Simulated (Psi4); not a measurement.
# CH4ClGeO (SMILES [CH3][Ge]([OH])[Cl]) at UTPSS/6-31G(d) (spherical functions)

What is the vertical ionisation energy of CH4ClGeO at UTPSS/6-31G* (spherical functions)? 

The results are computed with Psi4 1.11.

**1. The system as given**

The species is CH4ClGeO (8 atoms), meant as a doublet with charge 0. As SMILES, `[CH3][Ge]([OH])[Cl]`. Geometry: relaxed at PBE0-D4/def2-TZVP. This is one conformer, not always the lowest.

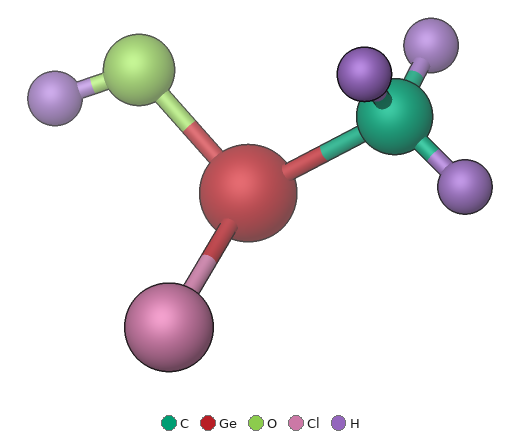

The structure, seen from a chosen angle (carbon teal, germanium red, oxygen green, chlorine pink, hydrogen purple).

**2. Energy and forces at UTPSS/6-31G(d) (spherical functions)**

ch4clgeo.inp

```
memory 2.2 GB

molecule mol {
  0 2
  C
  Ge 1 1.958491
  O 2 1.779622 1 104.76059
  Cl 2 2.18426 3 106.92189 1 115.56571
  H 1 1.089691 2 109.18388 3 -62.43092
  H 1 1.091562 5 110.03044 2 -117.36541
  H 1 1.088647 5 110.24031 6 -121.80775
  H 3 0.961049 2 113.17139 1 -160.4348
  symmetry c1
}

set {
  basis 6-31G*
  reference uks
  puream true
  e_convergence 1e-09
  d_convergence 1e-08
  scf_type pk
  dft_radial_points 99
  dft_spherical_points 590
  maxiter 100
}

gradient('tpss')
```

Launch:

```console
$ psi4 ch4clgeo.inp ch4clgeo.out -n 1
```

ch4clgeo.out:

```text
[...]
  Running in c1 symmetry.
[...]
  Nuclear repulsion =  363.285780138025075
[...]
  Multiplicity = 2
[...]
  Nalpha       = 34
  Nbeta        = 33
[...]
    Number of basis functions: 86
[...]
   @UKS iter   1: -2650.92440144580769   -1.68761e+00   3.36016e-02 DIIS/ADIIS
[...]
   @UKS iter  15: -2652.67856863960151   -3.18323e-12   5.80586e-09 DIIS
[...]
   @S^2 Observed:                7.520258869E-01
[...]
  @UKS Final Energy: -2652.67856863960151
   => Energetics <=
    Nuclear Repulsion Energy =            363.2857801380250748
    One-Electron Energy =               -4410.7270727873365104
    Two-Electron Energy =                1517.5992022196794551
    DFT Exchange-Correlation Energy =    -122.8364782099696839
    Empirical Dispersion Energy =           0.0000000000000000
    VV10 Nonlocal Energy =                  0.0000000000000000
    Total Energy =                      -2652.6785686396015080
  UHF NO Occupations:
  HONO-2 :   32  A 1.9998847
  HONO-1 :   33  A 1.9993247
[...]
 Multipole Moments:
 ------------------------------------------------------------------------------------
     Multipole            Electronic (a.u.)      Nuclear  (a.u.)        Total (a.u.)
 ------------------------------------------------------------------------------------
 L = 1.  Multiply by 2.5417464519 to convert [e a0] to [Debye]
 Dipole X            :          2.1384280           -1.6435446            0.4948834
 Dipole Y            :          2.3984579           -2.5595423           -0.1610844
 Dipole Z            :          5.4391325           -5.7336452           -0.2945127
 Magnitude           :                                                    0.5979929
[...]
  -Total Gradient:
     Atom            X                  Y                   Z
    ------   -----------------  -----------------  -----------------
       1        0.001361826025     0.001250351014     0.004831020934
       2       -0.010370857713    -0.010109665975    -0.003789769948
       3       -0.005406513539     0.012639882267     0.014097125654
       4        0.009841387693    -0.004536196452    -0.002917932912
       5       -0.003315084799     0.001619504358     0.001009499436
       6        0.002755140851     0.001761207880     0.001477777146
       7        0.000124911679    -0.003683560590     0.000962968374
       8        0.004993735519     0.001041572821    -0.015677954547
[...]
```

Wall time 53 s (1 thread of AMD EPYC 9R45 (Zen 5), shared host); peak memory 1.4 GiB.

**3. The singlet cation at the same level**

input.json

```json
{
  "schema_name": "qcschema_input",
  "schema_version": 1,
  "molecule": {
    "schema_name": "qcschema_molecule",
    "schema_version": 2,
    "symbols": ["C", "Ge", "O", "Cl", "H", "H", "H", "H"],
    "geometry": [0.13228083, 2.33400074, -0.08673843, -1.25005383, -1.04596341, 0.51532831, 1.35039829, -2.84328193, 1.66295899, -2.35667745, -2.70627678, -3.09801701, 0.79274011, 3.12258345, 1.69716303, 1.71379262, 2.12140655, -1.39386199, -1.31298171, 3.54550416, -0.90876929, 1.10473389, -4.63587613, 1.50630069],
    "molecular_charge": 1,
    "molecular_multiplicity": 1,
    "fix_symmetry": "c1",
    "fix_com": true,
    "fix_orientation": true
  },
  "driver": "gradient",
  "model": {
    "method": "tpss",
    "basis": "6-31G*"
  },
  "keywords": {
    "puream": true,
    "e_convergence": 1e-09,
    "d_convergence": 1e-08,
    "scf_type": "pk",
    "dft_radial_points": 99,
    "dft_spherical_points": 590
  }
}
```

Launch:

```console
$ psi4 --qcschema input.json -n 1 --memory 2200MB
```

stdout, shortened:

```text
[...]
  Running in c1 symmetry.
[...]
  Nuclear repulsion =  363.285753823170523
[...]
  Multiplicity = 1
[...]
  Nalpha       = 33
  Nbeta        = 33
[...]
    Number of basis functions: 86
[...]
   @RKS iter   1: -2650.62444991785469   -1.38766e+00   3.35467e-02 ADIIS/DIIS
[...]
   @RKS iter  14: -2652.37858954613057   -4.09273e-12   3.46978e-09 DIIS
[...]
  @RKS Final Energy: -2652.37858954613057
   => Energetics <=
    Nuclear Repulsion Energy =            363.2857538231705234
    One-Electron Energy =               -4394.1652972051388133
    Two-Electron Energy =                1500.9813836634898507
    DFT Exchange-Correlation Energy =    -122.4804298276520171
    Empirical Dispersion Energy =           0.0000000000000000
    VV10 Nonlocal Energy =                  0.0000000000000000
    Total Energy =                      -2652.3785895461305699
[...]
 Multipole Moments:
 ------------------------------------------------------------------------------------
     Multipole            Electronic (a.u.)      Nuclear  (a.u.)        Total (a.u.)
 ------------------------------------------------------------------------------------
 L = 1.  Multiply by 2.5417464519 to convert [e a0] to [Debye]
 Dipole X            :         65.1710492          -66.1700830           -0.9990338
 Dipole Y            :         83.3759756          -84.0661674           -0.6901917
 Dipole Z            :         22.8585290          -22.4917095            0.3668195
 Magnitude           :                                                    1.2684596
[...]
  -Total Gradient:
     Atom            X                  Y                   Z
    ------   -----------------  -----------------  -----------------
       1        0.009804833784    -0.023348530689    -0.012478041028
       2       -0.035879207495     0.013086267980     0.042700756880
       3        0.018479280889    -0.024020033357    -0.010264378414
       4        0.006952313560    -0.003832513081    -0.021592443885
       5       -0.000140389220    -0.000044731748    -0.004491605991
       6       -0.001695748861     0.013095734881     0.003476847635
       7        0.004356474480    -0.000794570315     0.000856186643
       8       -0.001855309056     0.025851897436     0.001781154840
[...]
```

The result, in JSON:

```text
{
 "driver": "gradient",
 "model": {
  "method": "tpss",
  "basis": "6-31G*"
 },
 "success": true,
 "return_result": [0.00980483378403892, -0.02334853068851317, -0.012478041028230746, -0.03587920749459081, 0.01308626797957043, 0.04270075687970529, 0.018479280888758554, -0.024020033356562887, -0.01026437841382348, 0.006952313560479331, -0.0038325130807188162, -0.02159244388534462, -0.00014038922026517187, -4.473174805852409e-05, -0.0044916059913889805, -0.0016957488608576876, 0.013095734881218707, 0.0034768476351883792, 0.0043564744801929955, -0.0007945703154296768, 0.0008561866426923248, -0.001855309055626319, 0.025851897436411808, 0.0017811548402035284],
 "properties": {
  "calcinfo_nbasis": 86,
  "calcinfo_nmo": 86,
  "calcinfo_nalpha": 33,
  "calcinfo_nbeta": 33,
  "calcinfo_natom": 8,
  "nuclear_repulsion_energy": 363.2857538231705,
  "return_energy": -2652.3785895461306,
  "return_gradient": [0.00980483378403892, -0.02334853068851317, -0.012478041028230746, -0.03587920749459081, 0.01308626797957043, 0.04270075687970529, 0.018479280888758554, -0.024020033356562887, -0.01026437841382348, 0.006952313560479331, -0.0038325130807188162, -0.02159244388534462, -0.00014038922026517187, -4.473174805852409e-05, -0.0044916059913889805, -0.0016957488608576876, 0.013095734881218707, 0.0034768476351883792, 0.0043564744801929955, -0.0007945703154296768, 0.0008561866426923248, -0.001855309055626319, 0.025851897436411808, 0.0017811548402035284],
  "scf_one_electron_energy": -4394.165297205139,
  "scf_two_electron_energy": 1500.9813836634899,
  "scf_xc_energy": -122.48042982765202,
  "scf_dipole_moment": [-0.9990337640181792, -0.6901917282634003, 0.36681954311788445],
  "scf_total_energy": -2652.3785895461306,
  "scf_total_gradient": [0.00980483378403892, -0.02334853068851317, -0.012478041028230746, -0.03587920749459081, 0.01308626797957043, 0.04270075687970529, 0.018479280888758554, -0.024020033356562887, -0.01026437841382348, 0.006952313560479331, -0.0038325130807188162, -0.02159244388534462, -0.00014038922026517187, -4.473174805852409e-05, -0.0044916059913889805, -0.0016957488608576876, 0.013095734881218707, 0.0034768476351883792, 0.0043564744801929955, -0.0007945703154296768, 0.0008561866426923248, -0.001855309055626319, 0.025851897436411808, 0.0017811548402035284],
  "scf_iterations": 14
 }
}
```

It took 31 s on 1 thread of AMD EPYC 9R45 (Zen 5), shared host; peak memory 1.3 GiB.

**4. Summary of results**

At UTPSS/6-31G* (spherical functions):

| quantity | value |
| --- | --- |
| doublet CH4ClGeO: total energy | -2652.67857 Eh |
| doublet CH4ClGeO: dipole moment | 1.52 D |
| doublet CH4ClGeO: HOMO energy (highest over α and β) | -5.13 eV |
| doublet CH4ClGeO: LUMO energy (lowest over α and β) | -3.75 eV |
| doublet CH4ClGeO: ⟨S²⟩ | 0.752 |
| doublet CH4ClGeO: largest force on an atom | 1.013 eV/Å |
| singlet cation: total energy | -2652.37859 Eh |
| singlet cation: HOMO energy | -13.31 eV |
| singlet cation: LUMO energy | -11.11 eV |
| singlet cation: HOMO–LUMO gap | 2.20 eV |
| singlet cation: largest force on an atom | 2.946 eV/Å |
| vertical ionisation energy (to the singlet cation) | 8.163 eV |

The vertical ionisation energy comes to 8.16 eV (788 kJ/mol). The largest force (doublet CH4ClGeO) is 1.01 eV/Å: the shape isn't a stationary point for this species at this level. Only the singlet of the ionised species was computed; a triplet could lie lower.
